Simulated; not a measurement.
**Y2Hf: one candidate structure**

Where does Y2Hf go from the start given, MoSi2 (C11b) type (I4/mmm, No. 139)?

Program: an electronic-structure code. Level of theory: DFT PBE, scalar-relativistic, plane waves, PAW. These are calculated values, not measurements.

## 1. Starting point

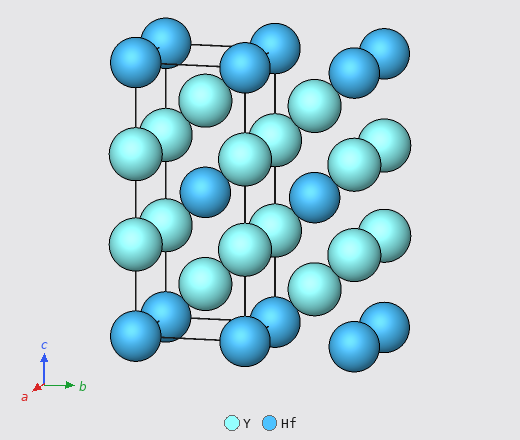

The starting structure, seen slightly off an axis (yttrium teal, hafnium blue). 1×2×1 cells are drawn. Atoms on the faces are drawn again on the opposite ones. The cell drawn here is the conventional one.

Coordinates:

```
Y Hf
1.0
    -1.92873    1.92873    4.73141
     1.92873   -1.92873    4.73141
     1.92873    1.92873   -4.73141
Y Hf
2 1
Direct
  0.66500 0.66500 0.00000
  0.33500 0.33500 0.00000
  0.00000 0.00000 0.00000
```

## 2. A first look at the start

The input, input.yaml:

```yaml
crystal:
  lattice:
    - [-1.9287273219, 1.9287273219, 4.7314092116]
    - [1.9287273219, -1.9287273219, 4.7314092116]
    - [1.9287273219, 1.9287273219, -4.7314092116]
  atoms:
    - { symbol: "Y", position: [0.665, 0.665, 0.0] }
    - { symbol: "Y", position: [0.335, 0.335, 0.0] }
    - { symbol: Hf, position: [0.0, 0.0, 0.0] }
basis:
  ecutwfc: 420
kpoints:
  mp_grid: { grid: [6, 6, 6] }
hamiltonian:
  xc: pbe
scf:
  occupations: { method: gaussian, width: 0.1 }
  lower_state_search: "off"
output:
  forces: true
  stress: true
  eigenvalues: true
```

Run with:

```
dft run input.yaml --threads 1 --pin off --max-ram 2560MiB --backend cpu --events-out ev --progress --plain --runs-dir out
```

The log of the run, shortened:

```text
Warning: RAYON_NUM_THREADS=1 ignored (pool sized by the plan → 1); use --threads N
[...]
Pseudopotentials: kind: paw
Pseudopotential: Y, paw, valence charge 11, recommended cutoff 420 eV (normal), Y.paw
Pseudopotential: Hf, paw, valence charge 26, recommended cutoff 420 eV (normal), Hf.paw
Functional definition: PBE
[...]
Crystal: 3 atoms, lattice volume = 70.403 Å³
Basis set: ecut = 420 eV, 1371 PW (Γ), FFT grids on a1+a3, a2+a3, a3, exchange–correlation on 54×54×80 points (8 copies of the dense FFT grid, shifted against one another)
Bands: 29, of which v1, the nominal top of the filled ones, is band 24 counted from 1 (23 counted from 0)
Symmetry: 16 space group operations
Space group: I4/mmm (ITA 139), of the structure as read, at distance tolerance 4.1e-5 Å
k-points: 30 of 216
[...]
SCF iter   1: F=—  HF=-23417.257509 eV  |F-HF|=—  |Δ(HF+E_count)|=         —  Δρ=3.14e-3  dr2=6.11e-3  ethr=1.77e-3  ⟨swp⟩=4.4  Hψ=2921  notcnv=0
[...]
SCF iter   6: F=-23417.257668 eV  HF=-23417.257668 eV  |F-HF|=4.02e-8  |Δ(HF+E_count)|=   1.37e-6  Δρ=1.10e-5  dr2=8.95e-8  ethr=2.08e-10  ⟨swp⟩=4.1  Hψ=3845  notcnv=0
[...]
SCF converged after 6 iterations
Free energy (F): -23417.257668 eV
[...]
E sigma→0 (E₀):  -23417.246636 eV
Entropy (-TS):   -0.022064 eV (-7.355 meV/atom)
Fermi energy:    15.293008 eV
[...]
--- Forces (eV/Å), atoms counted from 1 ---
  atom   1  Y      0.00000000     0.00000000    -0.21803616
  atom   2  Y      0.00000000     0.00000000     0.21803616
  atom   3  Hf     0.00000000     0.00000000     0.00000000
[...]
--- Stress (GPa, compression-positive) ---
       11.270864       0.000000      -0.000000
        0.000000      11.270864      -0.000000
        0.000000       0.000000      17.594863
  P = ⅓ Tr σ = 13.3789 GPa (133.789 kbar)
--- Band table (eV; the first three rows and the last of 30) ---
[...]
```

Wall time 2.6 s (1 thread of Arm Neoverse V2, shared host); peak memory 0.36 GiB.

The probe gives pressure 13.4 GPa, largest force 0.22 eV/Å, gap on this mesh none (metal). With stress or forces this large, a rough relaxation on a coarse mesh goes ahead of the careful one.

## 3. A loose first relaxation

input.yaml: that of step 2 with these lines changed.

```diff
@@ -22 +22,6 @@
   eigenvalues: true
+relax:
+  adjacent_minimum: "off"
+  f_tol: 0.04
+  max_steps: 70
+  cell: { stress_tol: 0.4 }
```

Run with:

```
dft run input.yaml --threads 1 --pin off --max-ram 2560MiB --backend cpu --events-out ev --progress --plain --runs-dir out
```

The log of the run:

```text
Warning: RAYON_NUM_THREADS=1 ignored (pool sized by the plan → 1); use --threads N
basis.fft_grid_basis auto: the FFT boxes are laid along the combinations [[1, 0, 1], [0, 1, 1], [0, 0, 1]] of the cell's own vectors, 3.857, 3.857 and 5.461 Å long. The dense box has 27×27×40 points. Along the cell's own vectors, as sized, it would have 40×40×40, 2.19 times as many. Of the 16 symmetry operations that the crystal satisfies within crystal.symmetry.tolerance (time reversal apart; of a slab, those that keep its plane) the dense box along the cell's own vectors carries 16, and the one as laid loses 12 of those. basis.fft_grid_basis: typed keeps the cell's own vectors: state it where this run's energies or levels are differenced outside the engine with another run's, or held beside a run that keeps those vectors.
Engine: dft, aarch64-unknown-linux-gnu
[... 4 set-up lines as earlier in the session ...]
  parameter kappa = 0.804
  parameter beta = 0.06672455060314922
  exchange = pbe_x(kappa = kappa, mu = beta*pi^2/3)
  correlation = pbe_c(beta = beta)
Crystal: 3 atoms, lattice volume = 70.403 Å³
Basis set: ecut = 420 eV, 1371 PW (Γ), FFT grids on a1+a3, a2+a3, a3, exchange–correlation on 54×54×80 points (8 copies of the dense FFT grid, shifted against one another)
Bands: 29, of which v1, the nominal top of the filled ones, is band 24 counted from 1 (23 counted from 0)
[... 2 set-up lines as earlier in the session ...]
k-points: 30 of 216
Non-local potential: Y, projectors of the file, l = 0: 3, l = 1: 2, l = 2: 2, l = 3: 1
Non-local potential: Hf, projectors of the file, l = 0: 3, l = 1: 2, l = 2: 2, l = 3: 3
PAW form: soft (Blöchl's): semilocal exchange-correlation on the pseudo side does not see the compensation charge
PAW one-centre angular grid: Y, 590 points (default); XC on 64 Gauss nodes
PAW one-centre angular grid: Hf, 590 points (default); XC on 64 Gauss nodes
Initial density: superposition of atomic densities (neutral atoms: chi_scale 0, normalization atom), corrected by the library's trained network
Initial wavefunctions: pseudopotential atomic-orbital guess
Functional: x = pbe(κ = 0.804, μ = 0.2195149727645171), c = pbe(β = 0.06672455060314922)
SCF iter   1: F=—  HF=-23417.257509 eV  |F-HF|=—  |Δ(HF+E_count)|=         —  Δρ=3.14e-3  dr2=6.11e-3  ethr=1.77e-3  ⟨swp⟩=4.4  Hψ=2921  notcnv=0
preconditioner: auto → Kerker (q_TF=auto, 2.560 Å⁻¹)  [metal: Δε(μ)=0.012 eV  Ē_g=13.669 eV  σ=0.100 eV  W_gap=0.07  n_scr=14 (ndim 8)  ℏωp=26.6 eV  f_vac=0.000  D(μ)=4.38/eV (n_scr^D=36)]
SCF iter   2: F=—  HF=-23417.258008 eV  |F-HF|=—  |Δ(HF+E_count)|=   4.99e-4  Δρ=1.91e-3  dr2=2.43e-3  ethr=1.27e-5  ⟨swp⟩=2.0  Hψ=1227  notcnv=0
SCF iter   3: F=—  HF=-23417.257686 eV  |F-HF|=—  |Δ(HF+E_count)|=   3.22e-4  Δρ=2.51e-4  dr2=3.99e-5  ethr=5.07e-6  ⟨swp⟩=2.0  Hψ=1360  notcnv=0
SCF iter   4: F=—  HF=-23417.257668 eV  |F-HF|=—  |Δ(HF+E_count)|=   1.79e-5  Δρ=4.69e-5  dr2=1.12e-6  ethr=8.31e-8  ⟨swp⟩=2.0  Hψ=1481  notcnv=0
SCF iter   5: F=—  HF=-23417.257670 eV  |F-HF|=—  |Δ(HF+E_count)|=   1.29e-6  Δρ=2.91e-5  dr2=7.20e-7  ethr=2.34e-9  ⟨swp⟩=3.0  Hψ=1780  notcnv=0
SCF iter   6: F=-23417.257668 eV  HF=-23417.257668 eV  |F-HF|=4.02e-8  |Δ(HF+E_count)|=   1.37e-6  Δρ=1.10e-5  dr2=8.95e-8  ethr=2.08e-10  ⟨swp⟩=4.1  Hψ=3845  notcnv=0
SCF 1 converged in 6 iterations: F = -23417.257668 eV  dr2 = 8.95e-8
relax step   1: F+E_penalty+E_count = -23417.25766828 eV  Δ(F+E_penalty+E_count) = +0.000e0 eV  max|allowed force component| = 2.180e-1 eV/Å  Δτ_max = 0.0000 Å  P = +13.379 GPa  Ω = 70.403 Å³  (6 SCF iters, dr2 threshold 1.00e-7 eV, accepted)
Crystal: 3 atoms, lattice volume = 78.380 Å³
Basis set: ecut = 420 eV, 1533 PW (Γ), FFT grids on a1+a3, a2+a3, a3, exchange–correlation on 54×54×80 points (8 copies of the dense FFT grid, shifted against one another)
Initial density: handed on by an earlier stage of this run
Initial wavefunctions: those handed on with the density
iter 1 solved again at ethr=1.06e-4 eV; its pass at ethr=3.10e-3 eV (dr2=5.11e-2 eV) is discarded
SCF iter   1: F=—  HF=-23417.735726 eV  |F-HF|=—  |Δ(HF+E_count)|=         —  Δρ=4.68e-3  dr2=5.25e-2  ethr=1.06e-4  ⟨swp⟩=2.0  Hψ=4895  notcnv=0
preconditioner: auto → Kerker (q_TF=auto, 2.514 Å⁻¹)  [metal: Δε(μ)=0.016 eV  Ē_g=13.752 eV  σ=0.100 eV  W_gap=0.09  n_scr=22 (ndim 8)  ℏωp=25.2 eV  f_vac=0.000  D(μ)=5.07/eV (n_scr^D=52)]
SCF iter   2: F=—  HF=-23417.728692 eV  |F-HF|=—  |Δ(HF+E_count)|=   7.03e-3  Δρ=2.13e-3  dr2=8.18e-3  ethr=1.06e-4  ⟨swp⟩=2.2  Hψ=1096  notcnv=0
SCF iter   3: F=—  HF=-23417.727426 eV  |F-HF|=—  |Δ(HF+E_count)|=   1.27e-3  Δρ=9.71e-4  dr2=1.58e-3  ethr=1.70e-5  ⟨swp⟩=2.1  Hψ=1142  notcnv=0
SCF iter   4: F=—  HF=-23417.726846 eV  |F-HF|=—  |Δ(HF+E_count)|=   5.80e-4  Δρ=4.59e-4  dr2=2.50e-4  ethr=3.30e-6  ⟨swp⟩=2.0  Hψ=1590  notcnv=0
SCF iter   5: F=—  HF=-23417.726813 eV  |F-HF|=—  |Δ(HF+E_count)|=   3.37e-5  Δρ=8.92e-5  dr2=7.85e-6  ethr=5.20e-7  ⟨swp⟩=2.0  Hψ=1592  notcnv=0
SCF iter   6: F=—  HF=-23417.726814 eV  |F-HF|=—  |Δ(HF+E_count)|=   1.22e-6  Δρ=3.76e-5  dr2=1.33e-6  ethr=1.64e-8  ⟨swp⟩=2.0  Hψ=1576  notcnv=0
SCF iter   7: F=-23417.726814 eV  HF=-23417.726814 eV  |F-HF|=4.07e-8  |Δ(HF+E_count)|=   5.53e-8  Δρ=7.59e-6  dr2=6.33e-8  ethr=6.25e-10  ⟨swp⟩=7.0  Hψ=4590  notcnv=0
SCF 2 converged in 7 iterations: F = -23417.726814 eV  dr2 = 6.33e-8
relax step   2: F+E_penalty+E_count = -23417.72681370 eV  Δ(F+E_penalty+E_count) = -4.691e-1 eV  max|allowed force component| = 2.075e-1 eV/Å  Δτ_max = 0.0208 Å  P = +4.729 GPa  Ω = 78.380 Å³  energy of the carried Pulay correction = -6.814e-4 eV  (7 SCF iters, dr2 threshold 3.00e-7 eV, accepted)
Crystal: 3 atoms, lattice volume = 83.675 Å³
Basis set: ecut = 420 eV, 1637 PW (Γ), FFT grids on a1+a3, a2+a3, a3, exchange–correlation on 54×54×80 points (8 copies of the dense FFT grid, shifted against one another)
iter 1 solved again at ethr=1.94e-4 eV; its pass at ethr=3.10e-3 eV (dr2=9.30e-2 eV) is discarded
SCF iter   1: F=—  HF=-23417.856850 eV  |F-HF|=—  |Δ(HF+E_count)|=         —  Δρ=5.12e-3  dr2=9.35e-2  ethr=1.94e-4  ⟨swp⟩=2.0  Hψ=4732  notcnv=0
preconditioner: auto → Kerker (q_TF=auto, 2.487 Å⁻¹)  [metal: Δε(μ)=0.009 eV  Ē_g=13.737 eV  σ=0.100 eV  W_gap=0.05  n_scr=24 (ndim 8)  ℏωp=24.4 eV  f_vac=0.000  D(μ)=6.33/eV (n_scr^D=78)]
SCF iter   2: F=—  HF=-23417.845525 eV  |F-HF|=—  |Δ(HF+E_count)|=   1.13e-2  Δρ=2.35e-3  dr2=1.65e-2  ethr=1.94e-4  ⟨swp⟩=2.0  Hψ=1160  notcnv=0
SCF iter   3: F=—  HF=-23417.842973 eV  |F-HF|=—  |Δ(HF+E_count)|=   2.55e-3  Δρ=1.04e-3  dr2=2.54e-3  ethr=3.44e-5  ⟨swp⟩=2.0  Hψ=1204  notcnv=0
SCF iter   4: F=—  HF=-23417.841926 eV  |F-HF|=—  |Δ(HF+E_count)|=   1.05e-3  Δρ=4.43e-4  dr2=2.78e-4  ethr=5.30e-6  ⟨swp⟩=2.0  Hψ=1550  notcnv=0
SCF iter   5: F=—  HF=-23417.841879 eV  |F-HF|=—  |Δ(HF+E_count)|=   4.73e-5  Δρ=1.18e-4  dr2=1.07e-5  ethr=5.79e-7  ⟨swp⟩=2.0  Hψ=1353  notcnv=0
SCF iter   6: F=—  HF=-23417.841875 eV  |F-HF|=—  |Δ(HF+E_count)|=   4.57e-6  Δρ=3.46e-5  dr2=9.92e-7  ethr=2.23e-8  ⟨swp⟩=2.2  Hψ=1697  notcnv=0
SCF iter   7: F=-23417.841874 eV  HF=-23417.841874 eV  |F-HF|=9.89e-9  |Δ(HF+E_count)|=   4.22e-7  Δρ=8.29e-6  dr2=6.38e-8  ethr=6.25e-10  ⟨swp⟩=7.0  Hψ=4559  notcnv=0
SCF 3 converged in 7 iterations: F = -23417.841874 eV  dr2 = 6.38e-8
relax step   3: F+E_penalty+E_count = -23417.84187408 eV  Δ(F+E_penalty+E_count) = -1.151e-1 eV  max|allowed force component| = 9.414e-2 eV/Å  Δτ_max = 0.0353 Å  P = +0.916 GPa  Ω = 83.675 Å³  energy of the carried Pulay correction = -1.095e-3 eV  (7 SCF iters, dr2 threshold 3.00e-7 eV, accepted)
[... 12 lines left out ...]
relax step   4: F+E_penalty+E_count = -23417.86188566 eV  Δ(F+E_penalty+E_count) = -2.001e-2 eV  max|allowed force component| = 7.470e-2 eV/Å  Δτ_max = 0.0181 Å  P = -0.025 GPa  Ω = 85.330 Å³  energy of the carried Pulay correction = -1.218e-3 eV  (7 SCF iters, dr2 threshold 3.00e-7 eV, accepted)
[... 13 lines left out ...]
relax step   5: F+E_penalty+E_count = -23417.87349052 eV  Δ(F+E_penalty+E_count) = -1.160e-2 eV  max|allowed force component| = 1.913e-4 eV/Å  Δτ_max = 0.0244 Å  P = -0.161 GPa  Ω = 85.924 Å³  energy of the carried Pulay correction = -1.262e-3 eV  (8 SCF iters, dr2 threshold 3.00e-7 eV, accepted)
[... 11 lines left out ...]
relax step   6: F+E_penalty+E_count = -23417.87815081 eV  Δ(F+E_penalty+E_count) = -4.660e-3 eV  max|allowed force component| = 9.646e-3 eV/Å  Δτ_max = 0.0114 Å  P = +0.025 GPa  Ω = 85.924 Å³  energy of the carried Pulay correction = -1.262e-3 eV  (7 SCF iters, dr2 threshold 3.00e-7 eV, accepted)
Basis set: ecut = 420 eV, 1687 PW (Γ), FFT grids on a1+a3, a2+a3, a3, exchange–correlation on 54×54×90 points (8 copies of the dense FFT grid, shifted against one another)
Initial wavefunctions: pseudopotential atomic-orbital guess (no wavefunctions were taken with the density)
iter 1 solved again at ethr=3.53e-8 eV; its pass at ethr=3.10e-3 eV (dr2=1.69e-5 eV) is discarded
SCF iter   1: F=—  HF=-23417.881662 eV  |F-HF|=—  |Δ(HF+E_count)|=         —  Δρ=1.99e-4  dr2=4.38e-6  ethr=3.53e-8  ⟨swp⟩=3.2  Hψ=5274  notcnv=0
preconditioner: auto → Kerker (q_TF=auto, 2.476 Å⁻¹)  [metal: Δε(μ)=0.052 eV  Ē_g=13.714 eV  σ=0.100 eV  W_gap=0.29  n_scr=24 (ndim 8)  ℏωp=24.0 eV  f_vac=0.000  D(μ)=5.47/eV (n_scr^D=60)]
SCF iter   2: F=—  HF=-23417.881636 eV  |F-HF|=—  |Δ(HF+E_count)|=   2.54e-5  Δρ=1.56e-4  dr2=1.55e-5  ethr=9.12e-9  ⟨swp⟩=2.4  Hψ=1638  notcnv=0
SCF iter   3: F=—  HF=-23417.881634 eV  |F-HF|=—  |Δ(HF+E_count)|=   1.96e-6  Δρ=7.51e-5  dr2=1.28e-6  ethr=9.12e-9  ⟨swp⟩=2.0  Hψ=1600  notcnv=0
SCF iter   4: F=—  HF=-23417.881634 eV  |F-HF|=—  |Δ(HF+E_count)|=   4.03e-7  Δρ=2.32e-5  dr2=1.29e-7  ethr=2.67e-9  ⟨swp⟩=2.1  Hψ=1475  notcnv=0
SCF iter   5: F=—  HF=-23417.881634 eV  |F-HF|=—  |Δ(HF+E_count)|=   3.73e-8  Δρ=4.50e-6  dr2=9.71e-9  ethr=2.69e-10  ⟨swp⟩=2.0  Hψ=1585  notcnv=0
SCF iter   6: F=-23417.881634 eV  HF=-23417.881634 eV  |F-HF|=3.38e-10  |Δ(HF+E_count)|=   1.42e-9  Δρ=8.68e-7  dr2=3.75e-10  ethr=4.00e-12  ⟨swp⟩=2.1  Hψ=3303  notcnv=0
SCF 7 converged in 6 iterations: F = -23417.881634 eV  dr2 = 3.75e-10
relax step   7: F+E_penalty+E_count = -23417.88163379 eV  Δ(F+E_penalty+E_count) = -3.483e-3 eV  max|allowed force component| = 9.536e-3 eV/Å  Δτ_max = 0.0000 Å  P = +0.101 GPa  Ω = 85.924 Å³  stress off target by 3.17e-1 GPa  SCF on the basis re-selected at this cell (its energy is not comparable with the rows above)  (6 SCF iters)
basis re-selected at this cell: Δ(F+E_penalty+E_count) = -3.483e-3 eV, ΔP = +0.076 GPa vs the last step (what re-selecting the basis moved, of the pressure what is left beyond the Pulay correction that the steps carried, after the strain that the cell walked since its last selection, with what the two solves' SCF thresholds leave and, on support functions, any second-order correction that the steps lacked; it is no measure of the basis error at this ecutwfc). The dense FFT grid was sized anew with the basis: this SCF ran on 27×27×45 points, the steps before it on 27×27×40, so part of this shift can come from that change (see relax.cell in the input reference). This SCF's stress stands 3.17e-1 GPa from its target on what of the cell is left free (relax.cell.stress_tol is 4.00e-1 GPa) and its largest allowed force component is 9.54e-3 eV/Å (relax.f_tol is 4.00e-2 eV/Å): within both
SCF converged after 6 iterations
Free energy (F): -23417.881634 eV
Harris-Foulkes:  -23417.881634 eV  (|F-HF|=3.38e-10)
Internal energy: -23417.854305 eV  (E = F + TS)
E sigma→0 (E₀):  -23417.867969 eV
Entropy (-TS):   -0.027329 eV (-9.110 meV/atom)
Fermi energy:    12.271463 eV
--- Per-component energies (eV) ---
  E_band       = -340.181357
  E_kinetic    = 1034.104083
  E_local      = -7972.363481  (includes V_loc(G=0)·N_el)
  E_nonlocal   = -1144.300215
  E_hartree    = 3544.396581
  E_xc         = -645.893196
  E_vxc        = -663.165034  (∫ρ·V_xc dr)
  E_paw        = -12577.914677  (= ΣΔE_a)
  E_vpaw       = 1316.749359  (= ΣTr[D̂ρ^β])
  E_aug_tail   = 0.000005  (compensation charges beyond the density's cutoff)
  E_ewald      = -5655.883405
  E_smearing   = -0.027329  (= −TS)
  E_closure    = 0.000000  (closes the sum)
  Σ components = -23417.881634   (vs F -23417.881634, Δ=0.00e0)
--- Forces (eV/Å), atoms counted from 1 ---
  atom   1  Y      0.00000000     0.00000000    -0.00953581
  atom   2  Y      0.00000000    -0.00000000     0.00953581
  atom   3  Hf     0.00000000     0.00000000    -0.00000000
  max |Σ_I F_I| component: 2.60e-18 eV/Å
--- Stress (GPa, compression-positive) ---
       -0.006190       0.000000      -0.000000
        0.000000      -0.006190      -0.000000
        0.000000       0.000000       0.316725
  P = ⅓ Tr σ = 0.1014 GPa (1.014 kbar)
--- Band table (eV; the first three rows and the last of 30) ---
  k-point 0: bands = ["-49.8636", "-30.0069", "-29.9253", "-18.5247", "-18.4709", "-18.4709", "-10.2642", "-10.0317", "-10.0317", "-9.8759", "-9.8759", "-9.7633", "0.1435", "0.1438", "0.1514", "0.1514", "0.1533", "0.1788", "0.1788", "6.8643", "11.0494", "11.1409", "11.2866", "12.0268", "13.2798", "13.9716", "13.9716", "14.5987", "14.5987"]
  k-point 1: bands = ["-49.8632", "-29.9970", "-29.9293", "-18.5243", "-18.4805", "-18.4786", "-10.2492", "-10.0693", "-10.0269", "-9.9467", "-9.8923", "-9.7586", "0.1439", "0.1454", "0.1505", "0.1508", "0.1539", "0.1785", "0.1785", "7.5939", "11.2534", "11.3521", "11.4392", "11.9582", "12.7898", "12.9711", "13.4131", "13.8946", "15.0040"]
  k-point 2: bands = ["-49.8625", "-29.9765", "-29.9374", "-18.5210", "-18.4997", "-18.4979", "-10.2345", "-10.1436", "-10.0571", "-9.9884", "-9.9243", "-9.7868", "0.1438", "0.1483", "0.1492", "0.1496", "0.1553", "0.1783", "0.1783", "9.1416", "11.1913", "11.6816", "11.7594", "12.0889", "12.2205", "12.3223", "12.8300", "13.2877", "15.1723"]
  k-point 29: bands = ["-49.8636", "-29.9829", "-29.9498", "-18.5231", "-18.4710", "-18.4710", "-10.0600", "-10.0535", "-10.0535", "-9.9819", "-9.8522", "-9.8522", "0.1435", "0.1439", "0.1514", "0.1514", "0.1539", "0.1788", "0.1788", "8.1149", "9.0234", "10.4013", "10.7108", "13.6219", "13.6219", "13.6481", "13.7405", "13.7405", "14.2859"]
--- Relaxed structure (6 steps of the walk, 6 accepted, 1 SCFs on fresh bases) ---
  F+E_penalty+E_count = -23417.88163379 eV   max|allowed force component| = 9.536e-3 eV/Å   (the final SCF, on the basis selected at the relaxed cell)
  cell:  # Å, volume = 85.9235 Å³
    - [-1.9822188561392926, 1.9822188561392926, 5.4669991042500605]
    - [1.9822188561392926, -1.9822188561392926, 5.4669991042500605]
    - [1.9822188561392926, 1.9822188561392926, -5.4669991042500605]
  atoms:
    - { symbol: Y, position: [0.6533848919746166, 0.6533848919746166, -3.15855384634902e-35] }
    - { symbol: Y, position: [0.3466151080253832, 0.3466151080253832, -3.0689884382368465e-35] }
    - { symbol: Hf, position: [-1.2221330533855773e-19, -1.2221330533855778e-19, -4.427163377330854e-35] }
```

Wall time 24 s (1 thread of Arm Neoverse V2, shared host); peak memory 0.4 GiB.

Relaxation path:

| step | E - E(step 1) (eV/cell) | largest force component (eV/Å) | pressure (GPa) | volume (Å³) |
| --- | --- | --- | --- | --- |
| 1 | 0.0000 | 0.2180 | 13.38 | 70.40 |
| 2 | -0.4691 | 0.2075 | 4.73 | 78.38 |
| 3 | -0.5842 | 0.0941 | 0.92 | 83.68 |
| 4 | -0.6042 | 0.0747 | -0.03 | 85.33 |
| 5 | -0.6158 | 0.0002 | -0.16 | 85.92 |
| 6 | -0.6205 | 0.0096 | 0.03 | 85.92 |
| 7 | -0.6240 | 0.0095 | 0.10 | 85.92 |

Step 1 is the start. Step 7 repeats the geometry before it on a plane-wave basis chosen anew for that cell, so its energy need not be comparable with the rows above.

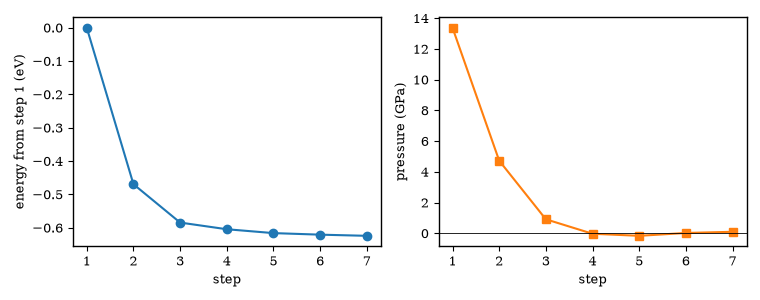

Energy and pressure along the relaxation.

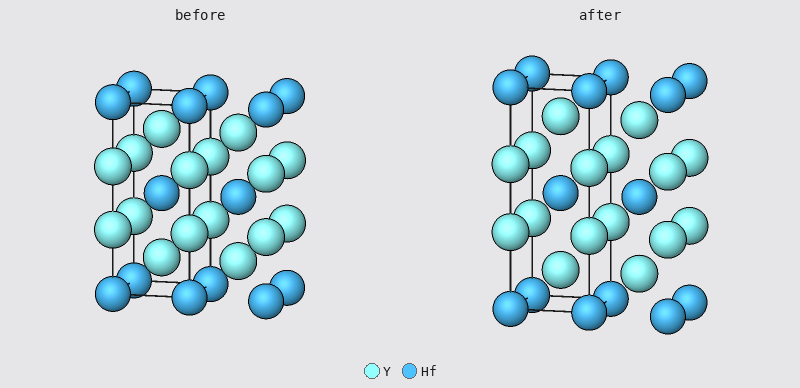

Before and after, at one scale.

Lengths and angles in the start's conventional setting:

|  | before | after | change |
| --- | --- | --- | --- |
| a (Å) | 3.857 | 3.964 | +2.8 % |
| b (Å) | 3.857 | 3.964 | +2.8 % |
| c (Å) | 9.463 | 10.934 | +15.5 % |
| volume (Å³/atom) | 23.47 | 28.64 | +22.0 % |
| shortest distance (Å) | 3.123 | 3.267 | +4.6 % |
| space group (0.01 Å) | I4/mmm | I4/mmm | same |

Forces and stress were held to the start's 16 operations: a distortion of lower symmetry was not tested.

[end of part 1 of 2]
